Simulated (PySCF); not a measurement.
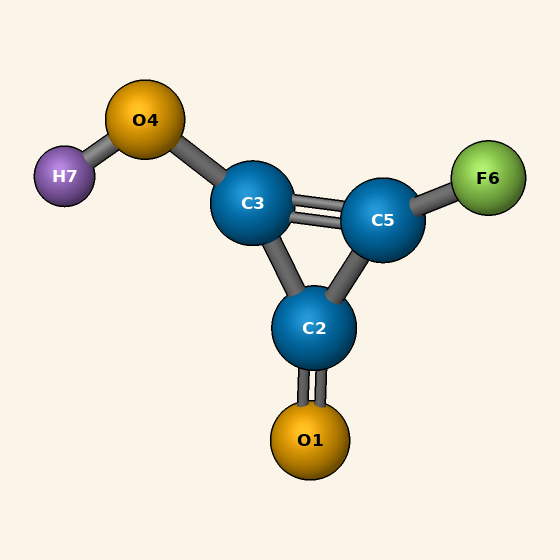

The questions are on isotropic NMR shieldings of the C atoms. Geometry: a frame of a GFN2-xTB molecular-dynamics simulation, not a minimum. Properties computed with GIAO PBE0/pcSseg-1 NMR shielding, non-relativistic, gas phase (PySCF 2.14.0).

Give the isotropic NMR shieldings of the C atoms atom by atom.

```tsv
atom	σ (ppm)
C2	50.5
C3	54.6
C5	41.0
```

The PBE0/pcSseg-1 NMR shielding run behind this (7 atoms in its input) took 7.5 s on one thread of Intel Xeon Platinum 8259CL, with a peak memory of 0.48 GiB. The host was shared with other jobs.
